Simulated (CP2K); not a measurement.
# CH6FNSSi (SMILES C[Si](N)(F)S) at IPEA1-xTB

Aim: the energy change on altering one bond length of CH6FNSSi at IPEA1-xTB, from 2 runs. 

The calculation is run with CP2K 2026.2.

5 further runs of the same task are left out: 2 that didn't finish, 3 set aside as unsound or not needed.

### Step 1. The molecule

The species is CH6FNSSi (11 atoms), meant as a singlet with charge 0. As SMILES, `C[Si](N)(F)S`. The coordinates come from a GFN2-xTB relaxation. This is one conformer, not always the lowest.

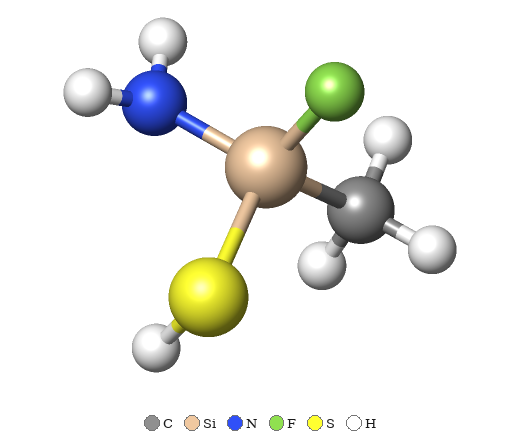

Viewed from a chosen angle; carbon grey, silicon light orange, nitrogen blue, fluorine green, sulfur yellow, hydrogen white.

### Step 2. Energy and forces at IPEA1-xTB

The input, job.inp:

```
&FORCE_EVAL
  METHOD QS
  &DFT
    &QS
      METHOD XTB
      EPS_DEFAULT 1.0E-10
      &XTB
        GFN_TYPE TBLITE
        &TBLITE
          METHOD IPEA1
        &END TBLITE
        CHECK_ATOMIC_CHARGES F
      &END XTB
    &END QS
    ! cluster boundary conditions
    &POISSON
      PERIODIC NONE
      POISSON_SOLVER ANALYTIC
    &END POISSON
    &SCF
      SCF_GUESS ATOMIC
      EPS_SCF 1.0E-07
      MAX_SCF 150
      ADDED_MOS 8
      &DIAGONALIZATION
        ALGORITHM STANDARD
      &END DIAGONALIZATION
      &MIXING
        METHOD DIRECT_P_MIXING
        ALPHA 0.4
      &END MIXING
    &END SCF
    &PRINT
      &MOMENTS
        PERIODIC F
        REFERENCE COM
        MAX_MOMENT 1
      &END MOMENTS
      &MO ON
        ENERGIES T
        OCCUPATION_NUMBERS T
        NDIGITS 6
        &EACH
          QS_SCF 0
        &END EACH
        ADD_LAST NUMERIC
      &END MO
      &HIRSHFELD OFF
      &END HIRSHFELD
    &END PRINT
  &END DFT
  &SUBSYS
    &CELL
      ABC 20.4 19.9 19.7
      PERIODIC NONE
    &END CELL
    &COORD
      C     -1.415120     0.508280     0.289640
      Si     0.320360     0.247070    -0.400930
      N      1.394220    -0.252620     0.834010
      F      0.773270     1.628730    -1.113680
      S      0.450420    -1.206600    -1.976390
      H     -1.407250     1.269280     1.063480
      H     -1.816930    -0.401450     0.722850
      H     -2.097370     0.837190    -0.488830
      H      2.285050    -0.660700     0.601650
      H      1.451260     0.260040     1.698060
      H      0.062090    -2.229220    -1.229850
    &END COORD
    &TOPOLOGY
      &CENTER_COORDINATES
      &END CENTER_COORDINATES
    &END TOPOLOGY
  &END SUBSYS
  ! extra output
  &PRINT
    &FORCES ON
    &END FORCES
  &END PRINT
&END FORCE_EVAL
&GLOBAL
  PROJECT_NAME job
  RUN_TYPE ENERGY_FORCE
  PRINT_LEVEL MEDIUM
&END GLOBAL
```

The run is started by

```
$ OMP_NUM_THREADS=1 cp2k.psmp -i job.inp -o job.out
```

Output:

```text
CP2K| version string:                                       CP2K version 2026.2
[...]
 GLOBAL| Method name                                                        CP2K
[...]
 GLOBAL| Run type                                                   ENERGY_FORCE
[...]
                             - Atoms:                                         11
[...]
                             - Spherical basis functions:                     45
[...]
 Number of electrons:                                                         32
[...]
  *** SCF run converged in    19 steps ***
[...]
  Fermi energy:                                                -0.23694071583220
[...]
 TB_DIPOLE| Moment [Debye]         -0.02912929      -1.16920307       2.41139155
 TB_DIPOLE| Derivative [a.u.]       0.00000000       0.00000000       0.00000000
[...]
 ENERGY| Total FORCE_EVAL ( QS ) energy [hartree]            -20.850006083903818
 FORCES| Atomic forces [hartree/bohr]
 FORCES|   Atom     x               y               z               |f|
 FORCES|      1  1.56439562E-02 -1.07825628E-03 -4.75210506E-03   1.63853137E-02
 FORCES|      2  1.36464080E-02 -1.16079691E-02 -2.76488744E-02   3.29458594E-02
 FORCES|      3 -1.51179987E-02  1.46675933E-02 -1.99628555E-02   2.90208163E-02
 FORCES|      4 -5.37304915E-03 -1.28652818E-02  5.35246872E-03   1.49343247E-02
 FORCES|      5 -5.04586262E-03  8.91846103E-03  2.27473027E-02   2.49487366E-02
 FORCES|      6 -6.13485252E-03  6.60493847E-03  7.98710441E-03   1.20438974E-02
 FORCES|      7 -8.21284974E-03 -5.86955022E-03  5.41100479E-03   1.14534490E-02
 FORCES|      8 -9.16009239E-03  3.58007990E-03 -3.13251118E-03   1.03216709E-02
 FORCES|      9  1.04290954E-02 -7.74344328E-03  6.35692844E-03   1.44615865E-02
 FORCES|     10  5.57118657E-03 -1.66792867E-03  1.48462792E-02   1.59446578E-02
 FORCES|     11  3.75405898E-03  7.06135658E-03 -7.20474213E-03   1.07640153E-02
 FORCES| Sum     1.07552856E-16 -6.07153217E-18  5.98479599E-17
 FORCES| Total atomic force                                       1.23232538E-16
[...]
```

It took 0.22 s on 1 thread of Arm Neoverse V2, shared host.

### Step 3. The distorted shape

The input, run.inp:

```
&GLOBAL
   PROJECT run
   RUN_TYPE ENERGY_FORCE
   PRINT_LEVEL MEDIUM
&END GLOBAL
&FORCE_EVAL
   METHOD QS
   &DFT
      ! Quickstep
      &QS
         METHOD XTB
         EPS_DEFAULT 1.0E-10
         &XTB
            GFN_TYPE TBLITE
            &TBLITE
               METHOD IPEA1
            &END TBLITE
            CHECK_ATOMIC_CHARGES F
         &END XTB
      &END QS
      ! no periodic images
      &POISSON
         PERIODIC NONE
         POISSON_SOLVER ANALYTIC
      &END POISSON
      &SCF
         SCF_GUESS ATOMIC
         EPS_SCF 1.0E-07
         MAX_SCF 150
         ADDED_MOS 8
         &DIAGONALIZATION
            ALGORITHM STANDARD
         &END DIAGONALIZATION
         &MIXING
            METHOD DIRECT_P_MIXING
            ALPHA 0.4
         &END MIXING
      &END SCF
      &PRINT
         &MOMENTS
            PERIODIC F
            REFERENCE COM
            MAX_MOMENT 1
         &END MOMENTS
         &MO ON
            ENERGIES T
            OCCUPATION_NUMBERS T
            NDIGITS 6
            &EACH
               QS_SCF 0
            &END EACH
            ADD_LAST NUMERIC
         &END MO
         &HIRSHFELD OFF
         &END HIRSHFELD
      &END PRINT
   &END DFT
   ! atoms, cell and kinds
   &SUBSYS
      ! vacuum box
      &CELL
         ABC 20.4 19.9 19.8
         PERIODIC NONE
      &END CELL
      &COORD
         C     -1.420822     0.457034     0.203269
         Si     0.314658     0.195824    -0.487301
         N      1.388518    -0.303866     0.747639
         F      0.767568     1.577484    -1.200051
         S      0.444718    -1.257846    -2.062761
         H     -1.412952     1.218034     0.977109
         H     -1.822632    -0.452696     0.636479
         H     -2.103072     0.785944    -0.575201
         H      2.279348    -0.711946     0.515279
         H      1.451260     0.260040     1.698060
         H      0.056388    -2.280466    -1.316221
      &END COORD
      &TOPOLOGY
         &CENTER_COORDINATES
         &END CENTER_COORDINATES
      &END TOPOLOGY
   &END SUBSYS
   &PRINT
      &FORCES ON
      &END FORCES
   &END PRINT
&END FORCE_EVAL
```

The run is started by

```
$ OMP_NUM_THREADS=1 cp2k.psmp -i run.inp > run.out 2>&1
```

Output:

```text
CP2K| version string:                                       CP2K version 2026.2
[...]
 GLOBAL| Method name                                                        CP2K
[...]
 GLOBAL| Run type                                                   ENERGY_FORCE
[...]
                             - Atoms:                                         11
[...]
                             - Spherical basis functions:                     45
[...]
 Number of electrons:                                                         32
[...]
  *** SCF run converged in    19 steps ***
[...]
  Fermi energy:                                                -0.23689319538009
[...]
 TB_DIPOLE| Moment [Debye]         -0.01103661      -1.15222508       2.45421003
 TB_DIPOLE| Derivative [a.u.]       0.00000000       0.00000000       0.00000000
[...]
 ENERGY| Total FORCE_EVAL ( QS ) energy [hartree]            -20.843826258405489
 FORCES| Atomic forces [hartree/bohr]
 FORCES|   Atom     x               y               z               |f|
 FORCES|      1  1.55774120E-02 -1.12693752E-03 -4.83854383E-03   1.63504513E-02
 FORCES|      2  1.40505544E-02 -1.07116192E-02 -2.57527397E-02   3.12307616E-02
 FORCES|      3 -1.15820585E-02  5.18044507E-02  4.51679349E-02   6.96992650E-02
 FORCES|      4 -5.40131194E-03 -1.28384841E-02  5.34346649E-03   1.49182264E-02
 FORCES|      5 -4.94056637E-03  8.80236047E-03  2.30298580E-02   2.51448823E-02
 FORCES|      6 -6.10577542E-03  6.62251100E-03  7.97893008E-03   1.20333483E-02
 FORCES|      7 -8.23254577E-03 -5.86154328E-03  5.40237984E-03   1.14594157E-02
 FORCES|      8 -9.12937612E-03  3.55025806E-03 -3.09223325E-03   1.02718911E-02
 FORCES|      9  1.03376853E-02 -6.12830641E-03  9.04254307E-03   1.50396630E-02
 FORCES|     10  1.66950556E-03 -4.12104254E-02 -5.49992926E-02   6.87459715E-02
 FORCES|     11  3.75647686E-03  7.09773571E-03 -7.28230299E-03   1.08407060E-02
 FORCES| Sum    -3.02709247E-16  4.35415592E-16  7.02563008E-17
 FORCES| Total atomic force                                       5.34935112E-16
[...]
```

Wall time 0.22 s (1 thread of Arm Neoverse V2, shared host).

### Step 4. Results

At IPEA1-xTB:

| quantity | value |
| --- | --- |
| first shape: total energy | -20.85001 Eh |
| first shape: dipole moment (from atomic charges alone) | 2.68 D |
| first shape: HOMO energy | -11.15 eV |
| first shape: LUMO energy | -5.57 eV |
| first shape: HOMO–LUMO gap | 5.58 eV |
| first shape: largest force on an atom | 1.694 eV/Å |
| distorted shape: total energy | -20.84383 Eh |
| distorted shape: dipole moment (from atomic charges alone) | 2.71 D |
| distorted shape: HOMO energy | -11.15 eV |
| distorted shape: LUMO energy | -5.57 eV |
| distorted shape: HOMO–LUMO gap | 5.59 eV |
| distorted shape: largest force on an atom | 3.584 eV/Å |
| energy change with the N3–H10 bond stretched from 1.006 to 1.107 Å | 0.168 eV |

What this shows: With the N3–H10 bond stretched from 1.006 to 1.107 Å the energy rises by 0.17 eV (3.9 kcal/mol). The first shape isn't relaxed at this level, so the change isn't measured from a minimum. The largest force (first shape) is 1.69 eV/Å: the shape isn't a stationary point for this species at this level. The dipole (first shape) comes from point charges on the atoms alone, without atomic dipoles, so it is partial. The dipole (distorted shape) comes from point charges on the atoms alone, without atomic dipoles, so it is partial.
